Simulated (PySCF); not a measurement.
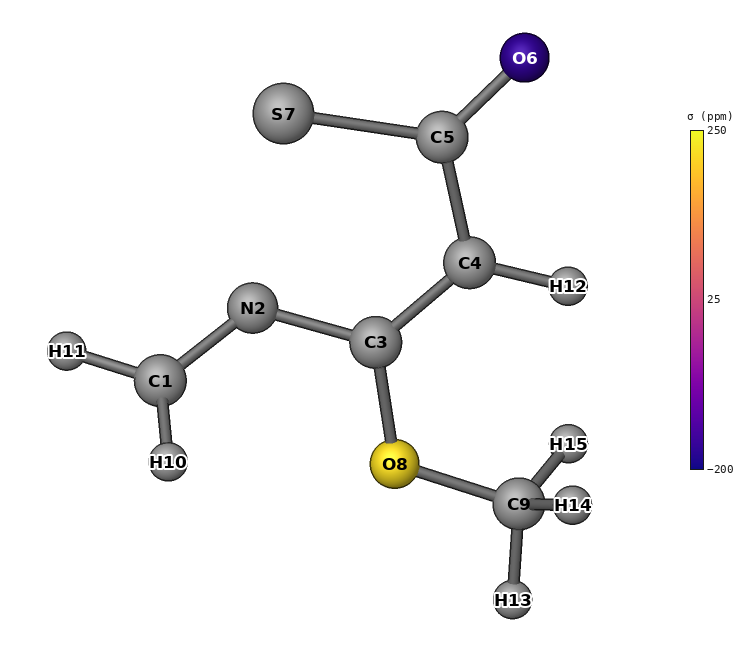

Atoms are coloured by their isotropic NMR shieldings (O only, the others grey). Charge −1, singlet. The geometry was computed by an optimisation with GFN2-xTB. No frequency run is at hand to confirm it as a minimum. Properties computed with GIAO PBE0/pcSseg-1 NMR shielding, non-relativistic, gas phase (PySCF 2.14.0).

List the isotropic NMR shieldings of the O atoms.

```csv
atom,σ (ppm)
O6,−169.5
O8,221.4
```

The PBE0/pcSseg-1 NMR shielding run behind this (15 atoms in its input) took 36 s of wall time on one thread of Arm Neoverse V1, with a peak memory of 0.86 GiB. The host was shared with other jobs, which can slow a run.
